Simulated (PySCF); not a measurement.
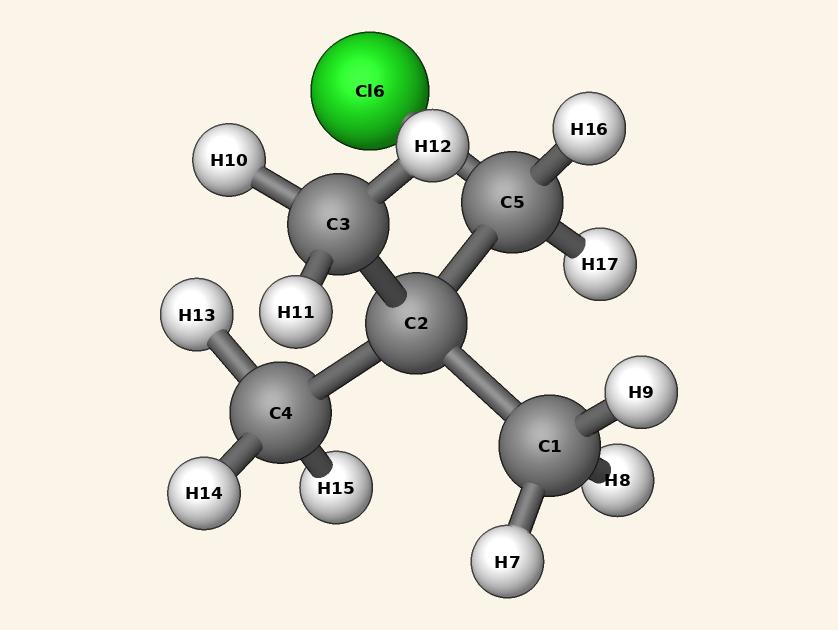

Geometry: a frame of a GFN2-xTB molecular-dynamics simulation, not a minimum. Level of theory: GIAO PBE0/pcSseg-1 NMR shielding, non-relativistic, gas phase (PySCF 2.14.0). Principal shieldings σ11 ≤ σ22 ≤ σ33, span Ω = σ33 − σ11, skew κ = 3(σiso − σ22)/Ω.

Give the shielding tensors of the Cl atoms.

```json
{"atom": "Cl6", "σ11": "809.3", "σ22": "895.3", "σ33": "1022.0", "σiso": "908.9", "Ω": "212.8", "κ": "0.19"}
```

Shieldings and span in ppm.

Run time: the PBE0/pcSseg-1 NMR shielding run behind this (17 atoms in its input) took 49 s of wall time on one thread (processor not recorded).
